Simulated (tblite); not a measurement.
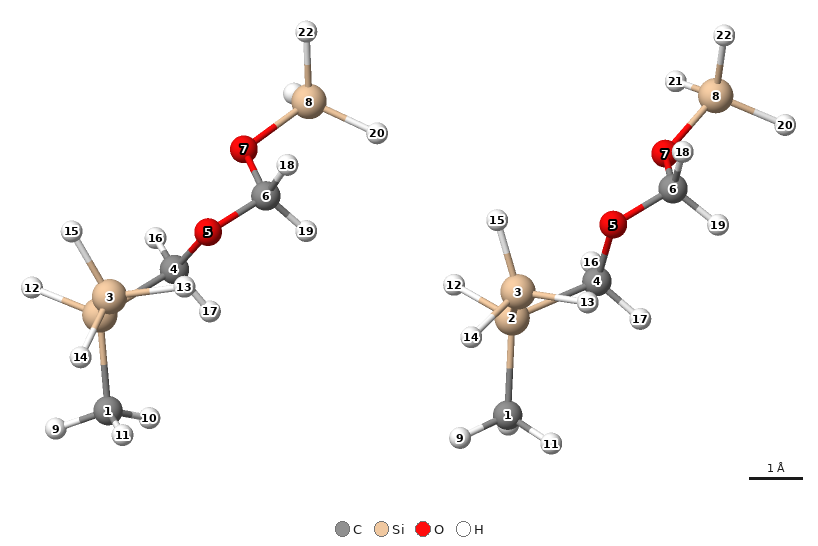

Two geometries of C3H14O2Si3, drawn at one scale. One is the start of a relaxation, the other its converged end. Style: ball-and-stick. Shown from a free direction.

Method: GFN2-xTB geometry optimisation, gas phase in tblite. 

> Which geometry has the lower energy?

The right one is the relaxed one. Over 139 geometry steps the energy falls by 0.822 eV. H10 moves most after the best rigid fit: 1.06 Å. By element the largest moves are H 1.06 Å, C 0.35 Å, O 0.27 Å, Si 0.14 Å. Some distances before and after: Si2–Si3 2.228 → 2.316 Å, O7–Si8 1.699 → 1.618 Å, C4–O5 1.362 → 1.429 Å, Si2–C4 1.869 → 1.915 Å. Bond angles that change, for instance: C6–O7–Si8 114.3° → 129.0°, O7–Si8–H21 108.4° → 99.2°, Si2–C4–H17 106.5° → 113.6°. Among other motions, groups turn about C1–Si2 by about 50°, O7–Si8 by about 40°, Si2–C4 by about 20°. The run took 2.5 s on 1 thread of Arm Neoverse N1 (shared host).
